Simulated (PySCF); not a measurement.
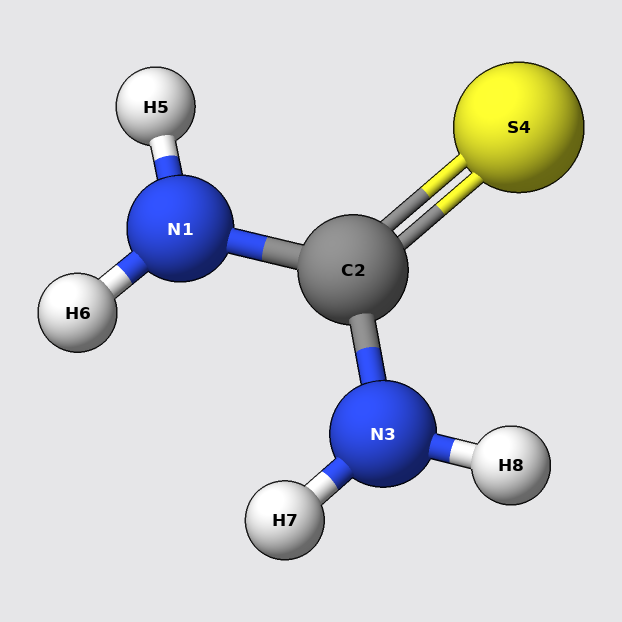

The computed structure is the end point of a PBE0-D3(BJ)/def2-SVP optimisation. No frequency run is at hand to confirm it as a minimum. Method: B3LYP/pcJ-1 indirect spin-spin coupling, non-relativistic, gas phase (PySCF 2.14.0). Isotopes: 13C, 1H, 15N, 33S.

Give the spin–spin coupling constants of these pairs, with the number of bonds between them: N1/H5, N1/H6, C2/N3, N3/H8, N3/H7, N1/N3, C2/H5, H7/H8, N1/H8, S4/H5.

```tsv
pair	bonds apart	J (Hz)
N1, H5	1	−104.8
N1, H6	1	−93.3
C2, N3	1	−19.1
N3, H8	1	−104.5
N3, H7	1	−93.1
N1, N3	2	4.5
C2, H5	2	3.1
H7, H8	2	7.8
N1, H8	3	−5.3
S4, H5	3	−1.1
```

Run time: the B3LYP/pcJ-1 indirect spin-spin coupling run behind this (8 atoms in its input) took 15 s of wall time on one thread of Arm Neoverse V1, with a peak memory of 0.73 GiB. The host was shared with other jobs, which can slow a run.
